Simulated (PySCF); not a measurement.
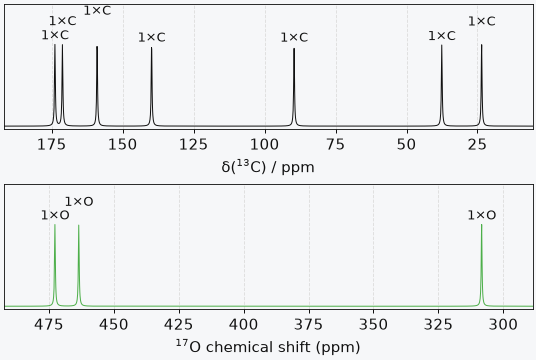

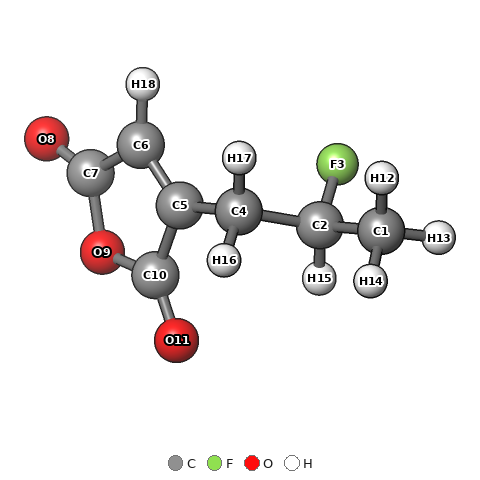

Spectrum and numbered structure of C₇H₇FO₃, SMILES C[C@H](F)CC1=CC(=O)OC1=O. GIAO shifts, PBE0/pcSseg-1 (IEF-PCM tetrahydrofuran), PySCF, at a PBE0-D3(BJ)/def2-SVP geometry (no frequency check), against TMS for ¹³C and H₂O for ¹⁷O computed at the same level (¹⁷O: a single water molecule, while the usual scale starts at liquid water and gives values some tens of ppm lower). fully decoupled, line heights follow the number of nuclei, widths are arbitrary (no quadrupolar broadening); values of one conformer, averaged over methyl-type rotors and exact or near symmetry; other conformers aren't averaged in.

Question: Assign the ¹³C signals to the numbered atoms.

Answer:
| δ (ppm) | nuclei | atoms |
| --- | --- | --- |
| 173.8 | 1 | C10 |
| 171.2 | 1 | C7 |
| 159.0 | 1 | C5 |
| 139.8 | 1 | C6 |
| 89.6 | 1 | C2 |
| 37.6 | 1 | C4 |
| 23.5 | 1 | C1 |

Question: Assign the ¹⁷O signals to the numbered atoms.

Answer:
```csv
δ (ppm),nuclei,atoms
472.7,1,O8
463.5,1,O11
308.3,1,O9
```

Timing: the PBE0/pcSseg-1 NMR shielding run behind this (18 atoms in its input) needed 69 s (wall time) on one thread (processor not recorded).
